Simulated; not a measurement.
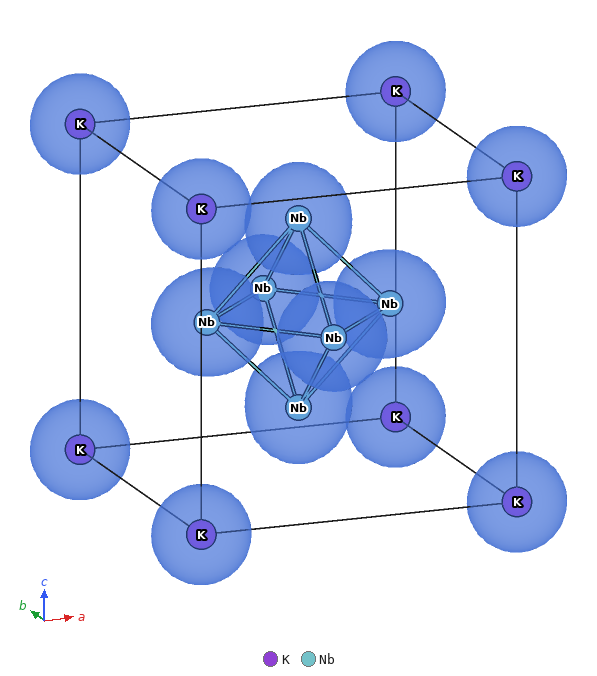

Figure. KNb6. Isosurface of the valence pseudo-density at 0.5 e/Å³ (blue), seen slightly off an axis. Sticks mark near contacts.

Space group Pm-3m; a structure generated by program, which may or may not match a known phase; spin-polarised.

Computed with DFT PBE, scalar-relativistic, plane waves, PAW.

In a PAW calculation such maps are meaningful between the atoms, not at the nuclei.

What does this surface tell about the bonding?

At this value the density breaks into separate islands; it holds about 75 % of the electrons treated as valence (semicore included). It bridges none of the near contacts. It is pinched off along the sampled Nb–Nb (2.69 Å) and Nb–Nb (2.75 Å) contacts. On the grid the lowest density along these lines, outside the cores, is 0.42 e/Å³ (Nb–Nb, 2.69 Å) and 0.35 e/Å³ (Nb–Nb, 2.75 Å).

Which magnetic arrangement did the calculation end in?

Parallel moments (a ferromagnetic arrangement) in this solution; site moments Nb: +0.6 μB (×6) in one cell of 7 atoms, with smaller moments on other sites: K (up to +0.07 μB).

Metal or insulator at this level of theory?

It is gapless in this calculation (a metal or semimetal).

Timing: the PBE cell relaxation behind this (7 atoms in its input) took 29 s (wall time) on one thread of AMD EPYC 9R45 (Zen 5), with a peak memory of 0.86 GiB. Launch command: `dft run input.yaml --threads 1 --pin off --max-ram 2560MiB --backend cpu --events-out ev --progress --plain --runs-dir out`. The host was shared with other jobs. The program was a development build.
